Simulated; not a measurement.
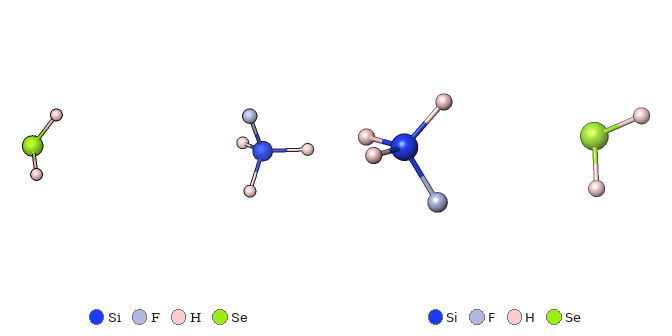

Simulated data, not a measurement (program: the program).

Two views of one molecule.

Geometry: a pair of rigid molecules at a changed separation.

**What is the molecular formula?**

FH5SeSi, 8 atoms: 1 fluorine, 5 hydrogen, 1 selenium and 1 silicon. Judged by distances it falls into 2 fragments: FH3Si, H2Se.

**Does it have rings?**

It has no ring.

**What is its SMILES?**

F[SiH3].[SeH2]

Cost: the PBE-D4/def2-TZVPPD run behind this (8 atoms in its input) took 1 s on 4 threads of Intel Xeon Platinum 8488C. The host was shared, so the time is rough. The program was a development build.
